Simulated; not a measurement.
**1 ML Cr on Cu(111), fcc site, 1 substrate layers: parallel and opposed starts**

A self-consistent run ends on one state, which hangs on the start. Several orders of 1 ML Cr on Cu(111), fcc site, 1 substrate layers are therefore started and their energies compared.

Program: an electronic-structure code. Level of theory: PBE; plane-wave spin-polarised DFT, collinear, PAW, self-consistent single point; PAW set soft_1. Results are calculated unless marked as measured.

### Step 1. The structure

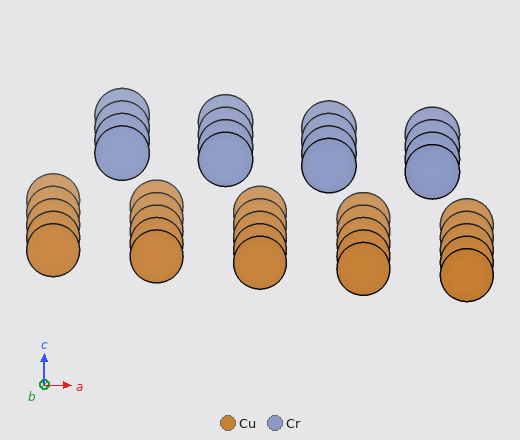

The cell as given, nearly edge on (copper orange, chromium light blue). 4×4×1 cells are drawn. Some periodic images of atoms are drawn too.

The cell holds 2 atoms: 1 Cu and 1 Cr. Cell: a = 2.556 Å, b = 2.556 Å, c = 16.089 Å, α = 90.0°, β = 90.0°, γ = 120.0°. pseudomorphic film on the measured substrate lattice, hard-sphere layer spacings, unrelaxed, 14 A of vacuum. Vacuum lies along c.

### Step 2. Start 1: ferro +

The first start has every moment pointing the same way.

input.yaml reads:

```yaml
crystal:
  lattice:
    - [2.556191, 0.0, 0.0]
    - [-1.278096, 2.213726, 0.0]
    - [0.0, 0.0, 16.089453]
  atoms:
    - { symbol: Cu, position: [0.0, 0.0, 0.435068] }
    - { symbol: Cr, position: [0.666667, 0.333333, 0.564932], spin: 2.5 }
magnetization:
  spin_polarized: true
kpoints:
  mp_grid: { grid: [20, 20, 1] }
hamiltonian:
  xc: pbe
  pseudopotentials: { kind: paw, paw: { folder: soft_1 } }
scf:
  occupations: { method: fermi_dirac, width: 0.1 }
checkpoint:
  write: ground.run
  compress: false
  write_wavefunctions: false
  write_every: 100000
```

Started as:

```sh
$ dft run input.yaml --threads 4 --pin off --max-ram 8192MiB --backend cpu --events-out ev --progress --plain --runs-dir out
```

Numbers of over 12 decimals in the logs are rounded to 6 here.

The program printed:

```text
Warning: the atoms were moved onto the symmetric positions of the space group found under crystal.symmetry.tolerance 1.0e-5 (fractional; no operation is sought that the atoms, as they stand in a round, miss by more than twice it, and no atom is moved by as much as it), and the run uses the moved positions. Before a round's move an operation carried an atom to 1.28e-6 Å from where it should land, the largest such dist [...]
Engine: dft, aarch64-unknown-linux-gnu
Pseudopotentials: kind: paw
Pseudopotential: Cu, paw, valence charge 19, recommended cutoff 420 eV (normal), soft_1/Cu.paw
Pseudopotential: Cr, paw, valence charge 14, recommended cutoff 420 eV (normal), soft_1/Cr.paw
Functional definition: PBE
  parameter kappa = 0.804
  parameter beta = 0.066725
  exchange = pbe_x(kappa = kappa, mu = beta*pi^2/3)
  correlation = pbe_c(beta = beta)
Crystal: 2 atoms, lattice volume = 91.045 Å³
Basis set: ecut = 420 eV, 1811 PW (Γ)
Bands: 22, of which v1, the nominal top of the filled ones, is band 17 counted from 1 (16 counted from 0)
Symmetry: 6 space group operations
Space group: P3m1 (ITA 156), of the structure as read, at distance tolerance 4.5e-5 Å
Magnetic group: BNS 156.49 (UNI 1279), of the structure as read, at distance tolerance 4.5e-5 Å
k-points: 44 of 400 (time reversal used)
Non-local potential: Cu, projectors of the file, l = 0: 3, l = 1: 2, l = 2: 3, l = 3: 1
Non-local potential: Cr, projectors of the file, l = 0: 3, l = 1: 2, l = 2: 3, l = 3: 1
PAW form: soft (Blöchl's): semilocal exchange-correlation on the pseudo side does not see the compensation charge
PAW one-centre angular grid: Cu, 590 points (default); XC on 64 Gauss nodes
PAW one-centre angular grid: Cr, 590 points (default); XC on 64 Gauss nodes
Initial density: superposition of atomic densities (neutral atoms: chi_scale 0, normalization atom)
Starting moments: Σ|m| = 2.5 μB on 1 of 2 sites
Initial wavefunctions: pseudopotential atomic-orbital guess
Functional: x = pbe(κ = 0.804, μ = 0.219515), c = pbe(β = 0.066725)
SCF iter   1: F=—  HF=-10004.190191 eV  |F-HF|=—  |Δ(HF+E_count)|=         —  Δρ=1.09e-1 (↑1.09e-1 ↓9.07e-2)  dr2=2.39e1  dr2_m=2.73e0  M=0.528 μB ∫|m|=0.546 μB  β_m=0.30  ethr=3.10e-3  ⟨swp⟩=7.3  Hψ=9729  notcnv=0
Mixer restart at iter 1: flushing history
preconditioner: auto → LDOS  [metal: Δε(μ)=0.011 eV  Ē_g=5.536 eV  σ=0.100 eV  W_gap=0.03  n_scr=10 (ndim 8)  ℏωp=16.0 eV  f_vac=0.635  D(μ)=3.14/eV (n_scr^D=12)]
spin=Collinear: LDOS preconditioning applied to the charge; magnetization (m = ρ↑ − ρ↓) channel mixes plain (no charge-response kernel on spin).
SCF iter   2: F=—  HF=-10001.391327 eV  |F-HF|=—  |Δ(HF+E_count)|=    2.80e0  Δρ=4.69e-2 (↑4.55e-2 ↓4.69e-2)  dr2=6.51e0  dr2_m=1.05e0  M=0.668 μB ∫|m|=0.676 μB  β_m=0.40  ethr=3.10e-3  ⟨swp⟩=3.0  Hψ=4825  notcnv=0
SCF iter   3: F=—  HF=-10001.031312 eV  |F-HF|=—  |Δ(HF+E_count)|=   3.60e-1  Δρ=4.05e-2 (↑3.37e-2 ↓4.05e-2)  dr2=4.62e0  dr2_m=2.70e-1  M=0.570 μB ∫|m|=0.577 μB  β_m=0.42  ethr=3.10e-3  ⟨swp⟩=2.5  Hψ=3679  notcnv=0
SCF iter   4: F=—  HF=-10000.791538 eV  |F-HF|=—  |Δ(HF+E_count)|=   2.40e-1  Δρ=1.68e-2 (↑1.21e-2 ↓1.68e-2)  dr2=1.08e0  dr2_m=4.56e-2  M=0.434 μB ∫|m|=0.438 μB  β_m=0.50  ethr=3.10e-3  ⟨swp⟩=2.3  Hψ=2994  notcnv=0
SCF iter   5: F=—  HF=-10000.785762 eV  |F-HF|=—  |Δ(HF+E_count)|=   5.78e-3  Δρ=3.79e-3 (↑3.79e-3 ↓3.71e-3)  dr2=4.89e-2  dr2_m=1.33e-3  M=0.231 μB ∫|m|=0.235 μB  β_m=0.60  ethr=3.10e-3  ⟨swp⟩=2.0  Hψ=2883  notcnv=0
SCF iter   6: F=—  HF=-10000.802356 eV  |F-HF|=—  |Δ(HF+E_count)|=   1.66e-2  Δρ=1.47e-3 (↑1.47e-3 ↓1.38e-3)  dr2=2.17e-3  dr2_m=1.39e-3  M=0.156 μB ∫|m|=0.158 μB  β_m=0.80  ethr=1.48e-4  ⟨swp⟩=2.6  Hψ=3260  notcnv=0
SCF iter   7: F=—  HF=-10000.804223 eV  |F-HF|=—  |Δ(HF+E_count)|=   1.87e-3  Δρ=9.81e-4 (↑9.81e-4 ↓9.08e-4)  dr2=9.32e-4  dr2_m=7.09e-4  M=0.096 μB ∫|m|=0.097 μB  β_m=0.90  ethr=6.58e-6  ⟨swp⟩=2.5  Hψ=3575  notcnv=0
SCF iter   8: F=—  HF=-10000.804434 eV  |F-HF|=—  |Δ(HF+E_count)|=   2.11e-4  Δρ=8.11e-4 (↑8.11e-4 ↓6.25e-4)  dr2=1.07e-3  dr2_m=1.46e-4  M=0.039 μB ∫|m|=0.040 μB  β_m=0.95  ethr=2.82e-6  ⟨swp⟩=2.1  Hψ=3187  notcnv=0
SCF iter   9: F=—  HF=-10000.804478 eV  |F-HF|=—  |Δ(HF+E_count)|=   4.37e-5  Δρ=3.70e-4 (↑2.93e-4 ↓3.70e-4)  dr2=3.99e-4  dr2_m=1.31e-5  M=0.010 μB ∫|m|=0.010 μB  β_m=0.86  ethr=2.82e-6  ⟨swp⟩=2.5  Hψ=3108  notcnv=0
[...]
SCF iter  13: F=—  HF=-10000.804431 eV  |F-HF|=—  |Δ(HF+E_count)|=   3.17e-7  Δρ=3.94e-6 (↑3.94e-6 ↓2.79e-6)  dr2=1.67e-8  dr2_m=4.59e-9  M=-0.000 μB ∫|m|=0.000 μB  β_m=0.92  ethr=2.24e-9  ⟨swp⟩=2.1  Hψ=2836  notcnv=0
SCF iter  14: F=—  HF=-10000.804431 eV  |F-HF|=—  |Δ(HF+E_count)|=   1.01e-7  Δρ=9.71e-7 (↑8.59e-7 ↓9.71e-7)  dr2=4.07e-10  dr2_m=6.19e-10  M=-0.000 μB ∫|m|=0.000 μB  β_m=0.96  ethr=5.05e-11  ⟨swp⟩=2.7  Hψ=3675  notcnv=0
SCF iter  15: F=—  HF=-10000.804431 eV  |F-HF|=—  |Δ(HF+E_count)|=   2.33e-9  Δρ=6.30e-7 (↑6.30e-7 ↓3.59e-7)  dr2=6.33e-10  dr2_m=8.99e-11  M=-0.000 μB ∫|m|=0.000 μB  β_m=0.81  ethr=1.23e-12  ⟨swp⟩=3.1  Hψ=4241  notcnv=0
SCF iter  16: F=-10000.804431 eV  HF=-10000.804431 eV  |F-HF|=5.88e-10  |Δ(HF+E_count)|=  1.15e-10  Δρ=6.37e-7 (↑4.67e-7 ↓6.37e-7)  dr2=6.80e-10  dr2_m=2.00e-11  M=-0.000 μB ∫|m|=0.000 μB  ethr=1.23e-12  ⟨swp⟩=1.0  Hψ=5741  notcnv=0
SCF 1 converged in 16 iterations: F = -10000.804431 eV  dr2 = 6.80e-10
  greatest PAW one-centre occupation: 1.000 electrons in one spin orbital (limit 2), on the Cr atom at site 1 (counted from 0), in its partial waves of l = 0
Initial density: read from a saved state, or passed on in memory by an earlier SCF of this step, an earlier step, the calling program or the single point that the run made first
Starting moments: Σ|m| = 2.5 μB on 1 of 2 sites; this step starts from the density that it was given
Initial wavefunctions: those read from a saved state, or passed on in memory by an earlier step or the calling program
iter 1 solved again at ethr=2.06e-12 eV; its pass at ethr=3.03e-6 eV (dr2=6.79e-10 eV) is discarded
SCF iter   1: F=—  HF=-10000.804431 eV  |F-HF|=—  |Δ(HF+E_count)|=         —  Δρ=6.35e-7 (↑4.66e-7 ↓6.35e-7)  dr2=6.77e-10  dr2_m=2.00e-11  M=-0.000 μB ∫|m|=0.000 μB  ethr=2.06e-12  ⟨swp⟩=1.0  Hψ=10589  notcnv=0
preconditioner: auto → LDOS  [metal: Δε(μ)=0.026 eV  Ē_g=5.766 eV  σ=0.100 eV  W_gap=0.06  n_scr=10 (ndim 8)  ℏωp=16.0 eV  f_vac=0.644  D(μ)=2.99/eV (n_scr^D=12)]
spin=Collinear: LDOS preconditioning applied to the charge; magnetization (m = ρ↑ − ρ↓) channel mixes plain (no charge-response kernel on spin).
SCF iter   2: F=—  HF=-10005.545472 eV  |F-HF|=—  |Δ(HF+E_count)|=    4.74e0  Δρ=1.59e-1 (↑1.50e-1 ↓1.59e-1)  dr2=2.04e2  dr2_m=2.96e-1  M=2.172 μB ∫|m|=2.292 μB  ethr=3.03e-6  ⟨swp⟩=1.5  Hψ=13503  notcnv=0
SCF iter   3: F=—  HF=-10000.921423 eV  |F-HF|=—  |Δ(HF+E_count)|=    4.62e0  Δρ=2.10e-2 (↑2.10e-2 ↓7.82e-3)  dr2=1.67e0  dr2_m=4.32e-2  M=0.792 μB ∫|m|=0.801 μB  ethr=1.69e-5  ⟨swp⟩=1.1  Hψ=10009  notcnv=0
SCF iter   4: F=—  HF=-10000.804054 eV  |F-HF|=—  |Δ(HF+E_count)|=   1.17e-1  Δρ=2.12e-3 (↑2.12e-3 ↓1.39e-3)  dr2=1.19e-2  dr2_m=1.46e-3  M=0.288 μB ∫|m|=0.291 μB  ethr=3.03e-6  ⟨swp⟩=1.0  Hψ=7108  notcnv=0
SCF iter   5: F=—  HF=-10000.804373 eV  |F-HF|=—  |Δ(HF+E_count)|=   3.19e-4  Δρ=2.20e-4 (↑2.20e-4 ↓2.01e-4)  dr2=5.53e-4  dr2_m=1.90e-5  M=0.050 μB ∫|m|=0.050 μB  ethr=3.03e-6  ⟨swp⟩=1.0  Hψ=5750  notcnv=0
an SCF towards Hund's moment on open shells that bore less, with the run's symmetry operations kept, reached no lower state that the run goes on to. This is no proof of a minimum
WARN: the starting moments were not kept: the SCF closed with an absolute magnetisation of 4.8e-5 μB, where they sum to 2.5 μB in size (1 site). That is at most 0.1 of that sum. Measured as dr2_m measures the in/out step, that magnetisation stands 1.7e-9 eV from none, at or under the dr2_threshold of 1.0e-7 eV: it is no larger than a step whose dr2_m would equal this threshold. The system may hold no moment; this SCF [...]
SCF converged after 16 iterations
Magnetization: -0.0000 μB (16.5000 up, 16.5000 down)
Absolute magnetization: 0.0000 μB (∫|ρ↑−ρ↓|, with the PAW one-centre terms)
Spin contamination: 0.0000 ħ² per cell (⟨S²⟩ above its minimum at these occupations)
Per-site moments (μB) at R_I (Å): [(-2.4173555519707774e-6, 1.054429), (-3.80530995961173e-5, 1.054429)]
Free energy (F): -10000.804431 eV
Harris-Foulkes:  -10000.804431 eV  (|F-HF|=5.88e-10)
Internal energy: -10000.707512 eV  (E = F + TS)
E sigma→0 (E₀):  -10000.755972 eV
Entropy (-TS):   -0.096919 eV (-48.460 meV/atom)
Fermi energy:    1.090490 eV
--- Per-component energies (eV) ---
  E_band       = -1051.563900
  E_kinetic    = 561.725532
  E_local      = -33239.977724  (includes V_loc(G=0)·N_el)
  E_nonlocal   = 933.978315
  E_hartree    = 15969.929587
  E_xc         = -182.208094
  E_vxc        = -232.902580  (∫ρ·V_xc dr)
  E_paw        = -3035.187465  (= ΣΔE_a)
  E_vpaw       = -1014.252352  (= ΣTr[D̂ρ^β])
  E_aug_tail   = 0.001660  (compensation charges beyond the density's cutoff)
  E_ewald      = 8991.030677
  E_smearing   = -0.096919  (= −TS)
  E_closure    = 0.000000  (closes the sum)
  Σ components = -10000.804431   (vs F -10000.804431, Δ=0.00e0)
```

Run time: 20 s. Hardware: 4 threads of Arm Neoverse V2, shared host; peak memory 0.69 GiB.

The site moment vanishes on all atoms.

The run ends non-magnetic by the rule used here (no moment over 0.15 μB; the largest is 0.000).

### Step 3. Order 2, typed as antiferro q=(0,1/2,0) +−

Wavevectors q are in fractions of the reciprocal vectors of the first cell as typed.

Now an order with opposed moments, at the same cutoff and smearing.

This order needs a doubled cell of 4 atoms.

input.yaml, the sections that differ from step 2:

```yaml
crystal:
  lattice:
    - [2.556191, 0.0, 0.0]
    - [-2.556192, 4.427452, 0.0]
    - [0.0, 0.0, 16.089453]
  atoms:
    - { symbol: Cu, position: [0.0, 0.0, 0.435068] }
    - { symbol: Cu, position: [0.0, 0.5, 0.435068] }
    - { symbol: Cr, position: [0.666667, 0.1666665, 0.564932], spin: 2.5 }
    - { symbol: Cr, position: [0.666667, 0.6666665, 0.564932], spin: -2.5 }
kpoints:
  mp_grid: { grid: [20, 10, 1] }
# magnetization, hamiltonian, scf, checkpoint: as in step 2
```

The program printed:

```text
[...]
Crystal: 4 atoms, lattice volume = 182.091 Å³
Basis set: ecut = 420 eV, 3595 PW (Γ)
Bands: 43, of which v1, the nominal top of the filled ones, is band 33 counted from 1 (32 counted from 0)
Symmetry: 2 space group operations
[...]
k-points: 61 of 200 (time reversal used)
[...]
Starting moments: Σ|m| = 5 μB on 2 of 4 sites
Starting magnetic order: antiferromagnet; a translation exchanges its spin sublattices: spin-degenerate at every k-point
[...]
SCF iter   1: F=—  HF=-20008.078222 eV  |F-HF|=—  |Δ(HF+E_count)|=         —  Δρ=9.05e-2 (↑9.05e-2 ↓9.05e-2)  dr2=4.66e1  dr2_m=2.69e0  M=0.000 μB ∫|m|=2.121 μB  β_m=0.30  ethr=3.10e-3  ⟨swp⟩=10.1  Hψ=12976  notcnv=0  defer=8
[...]
SCF iter  13: F=-20002.007549 eV  HF=-20002.007549 eV  |F-HF|=1.67e-8  |Δ(HF+E_count)|=   9.14e-9  Δρ=1.95e-6 (↑1.95e-6 ↓1.95e-6)  dr2=1.65e-8  dr2_m=9.30e-10  M=0.000 μB ∫|m|=5.793 μB  ethr=3.05e-11  ⟨swp⟩=1.7  Hψ=8183  notcnv=0
SCF 1 converged in 13 iterations: F = -20002.007549 eV  dr2 = 1.65e-8
[...]
the translation (0, 0.5, 0) carries every atom to within crystal.symmetry.tolerance of an atom of its element with the starting moment reversed, but both spin channels are solved: the run starts from a saved state that isn't shown to keep it, or this solve from the single point that its walk made first
[...]
SCF iter   4: F=—  HF=-20002.007700 eV  |F-HF|=—  |Δ(HF+E_count)|=   5.04e-3  Δρ=5.03e-4 (↑5.03e-4 ↓4.99e-4)  dr2=2.34e-3  dr2_m=1.32e-4  M=0.000 μB ∫|m|=5.786 μB  ethr=1.52e-6  ⟨swp⟩=1.0  Hψ=14230  notcnv=0
an SCF towards the filling of the open d shells in which the orbitals that avoid the neighbouring atoms hold both spins ahead of the others, with the run's symmetry operations kept and the antiferromagnet's anti-translation given up, reached no lower state that the run goes on to. This is no proof of a minimum
SCF converged after 13 iterations
Magnetization: 0.0000 μB (33.0000 up, 33.0000 down)
Absolute magnetization: 5.8249 μB (∫|ρ↑−ρ↓|, with the PAW one-centre terms)
[...]
Per-site moments (μB) at R_I (Å): [(0.013136, 1.054429), (-0.013136, 1.054429), (2.491518, 1.054429), (-2.491518, 1.054429)]
Free energy (F): -20002.007549 eV
[...]
Internal energy: -20001.868917 eV  (E = F + TS)
E sigma→0 (E₀):  -20001.938233 eV
Entropy (-TS):   -0.138633 eV (-34.658 meV/atom)
Fermi energy:    1.245619 eV
[...]
```

Run time: 73 s. Hardware: 4 threads; peak memory 2.1 GiB.

Site moment by atom:

```tsv
atom	site moment (μB)
Cu1	0.01
Cu2	-0.01
Cr3	2.49
Cr4	-2.49
```

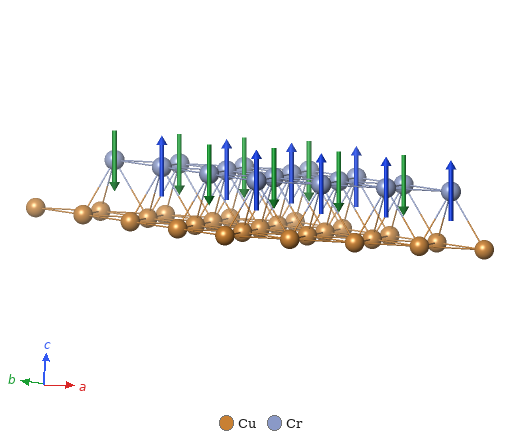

Site moment as arrows, the longest 2.49 μB. Up and down stand for the sign. Arrows give size and sign along the axis of quantisation, drawn up and down the page. The two directions have two colours. 4×2×1 cells are drawn. Some periodic images of atoms are drawn too.

The run ends antiferromagnetic, with moments up to 2.49 μB, 99.7 meV an atom below the first run in free energy.

### Step 4. The states side by side

Lowest of the starts tried; no proof of the ground state; «order kept» is no where a typed moment turned over or fell under 0.15 μB. Ranking, by row:

```tsv
typed order	final state	order kept	energy over the lowest (meV an atom)	energy (meV a magnetic atom)	largest moment (μB)	net moment (μB a cell)	atoms
antiferro q=(0,1/2,0) +-	antiferromagnetic	yes	0	0	2.492	0	4
ferro +	non-magnetic	no	99.67	199.3	0	0	2
```

### Step 5. Results

```json
{
  "lowest state found": "antiferromagnetic (typed antiferro q=(0,1/2,0) +−)",
  "largest site moment in that state": "2.49 μB",
  "net moment a cell in that state": "0 μB",
  "next state": "non-magnetic, 199 meV a magnetic atom higher"
}
```

Of the runs that finished, the antiferromagnetic state from the start «antiferro q=(0,1/2,0) +−» lies lowest, with moments up to 2.49 μB, 199 meV a magnetic atom below the next, a non-magnetic state. That difference is the free energy gained by forming the moments at this smearing; at zero width it is larger. 1 of 2 starts lost or turned typed moments, so their energies belong to the state reached, not the one typed. A coupling run on the lowest state with moments reads a negative rotation (-165 meV a cell at q = (0.36, -0.36, 0.00) of its cell, a point of a coarse mesh), so another order, collinear or not, may lie lower; for orders in the ranking the self-consistent energies outweigh this reading.

What this leaves open: Only free energies at a smearing of 0.1 eV are compared; with states at the Fermi level the differences shift at zero width. Only 2 distinct end states were reached, which is no proof of the ground state: further patterns and wavevectors are not in the ranking.

[Logs and program files are shortened in this print: banners, set-up blocks, solver, clock and traceback lines can be left out without a mark of their own.]

[Logs are printed without paths, hosts, clocks, repeated set-up lines and the standing remarks that a program may print on its own settings, such as how far it seeks lower states.]

[Hosts, paths, dates, database ids (printed as entryN), source tags and the programs' standing remarks are cut or masked in the printed files.]

[Where a cell is said to come from a database of computed structures, the database is the Materials Project.]
